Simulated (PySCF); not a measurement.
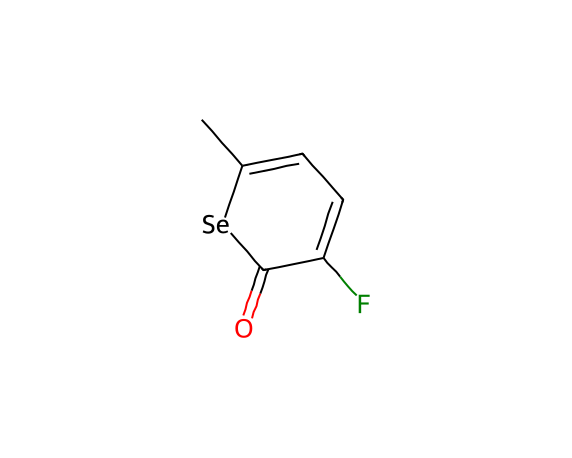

Skeletal drawing of a molecule.

> Give its SMILES.

Cc1ccc(F)c(=O)[se]1

> What is the molecular formula?

C6H5FOSe.

> An optimisation with GFN2-xTB gave a structure of which point group?

Cs.

The parts below concern this one geometry. Atoms keep their numbers from picture to picture. The computed structure is the end point of a GFN2-xTB optimisation. No frequency run is at hand to confirm it as a minimum.

## Geometry

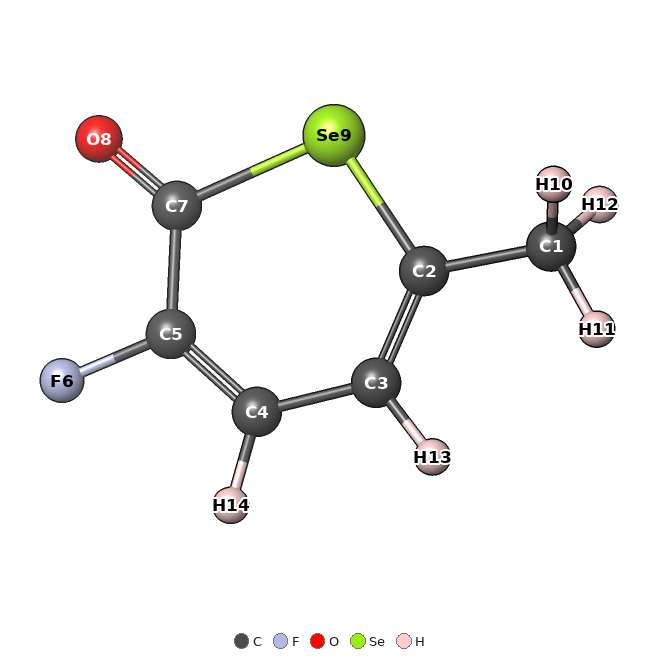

Atoms carry their numbers in the input. No frequency run is at hand to confirm it as a minimum.

Which atoms are bonded, and how long are the bonds?

```json
{"bond": "C1–C2", "length (Å)": "1.494", "order": "single"}
{"bond": "C1–H10", "length (Å)": "1.090", "order": "single"}
{"bond": "C1–H11", "length (Å)": "1.087", "order": "single"}
{"bond": "C1–H12", "length (Å)": "1.090", "order": "single"}
{"bond": "C2–C3", "length (Å)": "1.354", "order": "aromatic"}
{"bond": "C2–Se9", "length (Å)": "1.883", "order": "aromatic"}
{"bond": "C3–C4", "length (Å)": "1.414", "order": "aromatic"}
{"bond": "C3–H13", "length (Å)": "1.082", "order": "single"}
{"bond": "C4–C5", "length (Å)": "1.356", "order": "aromatic"}
{"bond": "C4–H14", "length (Å)": "1.082", "order": "single"}
{"bond": "C5–F6", "length (Å)": "1.354", "order": "single"}
{"bond": "C5–C7", "length (Å)": "1.436", "order": "aromatic"}
{"bond": "C7–O8", "length (Å)": "1.200", "order": "double"}
{"bond": "C7–Se9", "length (Å)": "1.963", "order": "aromatic"}
```

## Electronic properties

No frequency run is at hand to confirm it as a minimum. Properties computed with B3LYP/pcJ-1 (pcSseg-1 on Se), gas phase (PySCF 2.14.0).

Predict the main results.

- dipole moment: 5.32 D
- HOMO energy (Kohn–Sham orbital): −6.61 eV
- LUMO energy (Kohn–Sham orbital): −2.47 eV
- HOMO–LUMO gap: 4.15 eV

## Spin–spin coupling

No frequency run is at hand to confirm it as a minimum. Method: B3LYP/pcJ-1 (pcSseg-1 on Se) indirect spin-spin coupling, non-relativistic, gas phase (PySCF 2.14.0). Isotopes: 13C, 19F, 1H, 17O.

Give the spin–spin coupling constants of these pairs, with the number of bonds between them: C5/F6, C4/F6, F6/C7, F6/O8, F6/H14.

```json
{"pair": "C5, F6", "bonds apart": "1", "J (Hz)": "−330.1"}
{"pair": "C4, F6", "bonds apart": "2", "J (Hz)": "26.8"}
{"pair": "F6, C7", "bonds apart": "2", "J (Hz)": "21.2"}
{"pair": "F6, O8", "bonds apart": "3", "J (Hz)": "1.0"}
{"pair": "F6, H14", "bonds apart": "3", "J (Hz)": "16.0"}
```

Density functionals are unreliable for couplings to fluorine, so those rows may be far off.

## Quadrupole coupling

No frequency run is at hand to confirm it as a minimum. Electric field gradients from the ground-state density, B3LYP/pcJ-1 (pcSseg-1 on Se) (PySCF 2.14.0), non-relativistic apart from any core potentials.

Give the largest field-gradient component, the quadrupole coupling constant and the asymmetry for 17O at O8 (Q = −25.6 mb), 2H at H10 (Q = 2.86 mb), 2H at H11 (Q = 2.86 mb).

```
atom  V_zz (a.u.)  e²qQ/h (MHz)     η
  O8       −1.446          8.70  0.12
 H10        0.296         0.199  0.04
 H11        0.302         0.203  0.05
```

The geometry is semi-empirical. Around Se such bond lengths and angles can be off by a tenth of an ångström or more and by several degrees, and values that hang on the shape move with them.

Time and hardware: the PySCF run behind this (14 atoms in its input) took 2.6 min on one thread (processor not recorded).
